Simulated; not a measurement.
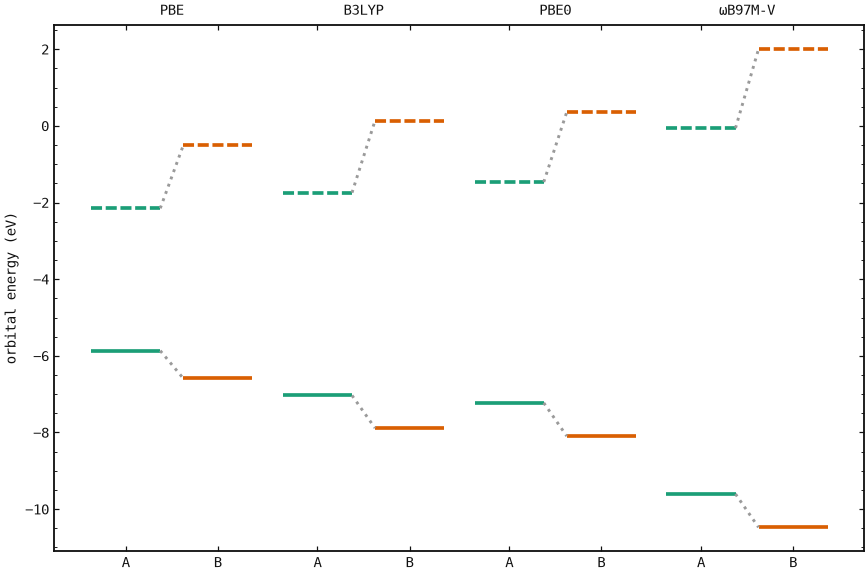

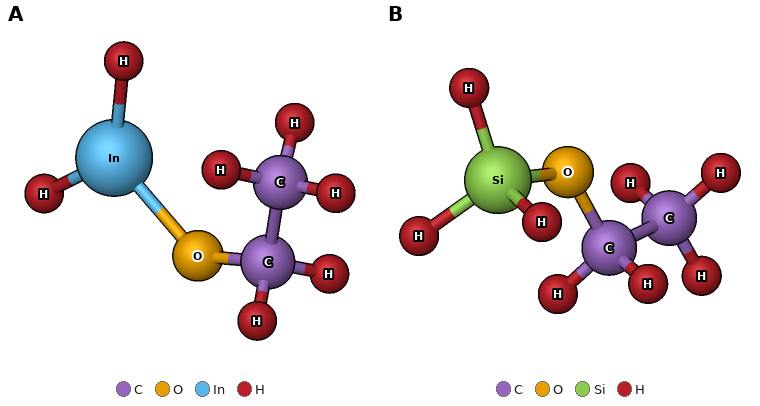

One change: A, C₂H₇InO (SMILES CC[O][InH2]), becomes B, C₂H₈OSi (SMILES CCO[SiH3]). InH₂ on O is replaced by SiH₃. HOMO (solid) and LUMO (dashed) computed in def2-TZVPP at PBE0-D4/def2-TZVP geometries, both minima by their frequencies, gas phase. Empty levels above zero depend strongly on the basis.

> What does the change do to HOMO and LUMO?

PBE: the HOMO falls by 0.72 eV, the LUMO rises by 1.64 eV, and the separation goes from 3.71 to 6.08 eV. B3LYP: the HOMO falls by 0.85 eV, the LUMO rises by 1.88 eV, and the separation goes from 5.29 to 8.02 eV. PBE0: the HOMO falls by 0.87 eV, the LUMO rises by 1.83 eV, and the separation goes from 5.76 to 8.46 eV. ωB97M-V: the HOMO falls by 0.87 eV, the LUMO rises by 2.06 eV, and the separation goes from 9.55 to 12.47 eV.

> Do the functionals agree on the effect?

They agree on the direction for both levels; the HOMO shift lies between −0.87 and −0.72 eV and the LUMO shift between 1.64 and 2.06 eV, while the separations themselves differ by up to 6.4 eV between functionals.

Caveats: core potentials past krypton; spin-orbit coupling is left out, and with In it can shift these values; one conformer of each flexible molecule.
